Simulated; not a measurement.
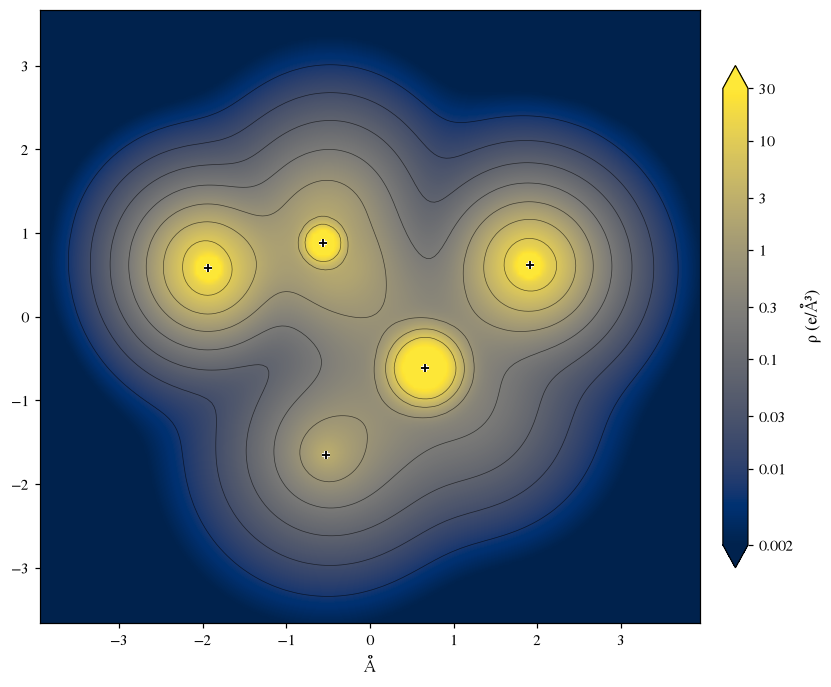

The electron density on a plane through atoms (crosses mark nuclei in the plane).

The calculation used RKS PBE0-D4/def2-TZVPPD.

Candidates:
A. H2O···BF3
B. NH3···H4OSi
C. CH5F2Si (charge −1)

Which system is this?

Candidate C: CH5F2Si on the plane of atoms C2, Si3 and H9, which holds F, C, Si and H. C–F (1.41 Å): ρ at the midpoint is about 1.9 e/Å³, with its minimum of 1.5 e/Å³ about 0.5 Å from C. Si–F (1.76 Å): ρ is about 0.8 e/Å³ halfway.

Time and hardware: 3 timed runs behind this (PBE0-D4/def2-TZVPPD; inputs of 7 to 10 atoms) needed 1.9 to 2.3 s of wall time each, on 4 threads of Arm Neoverse V1. The hosts were shared with other jobs. The program was a development build.
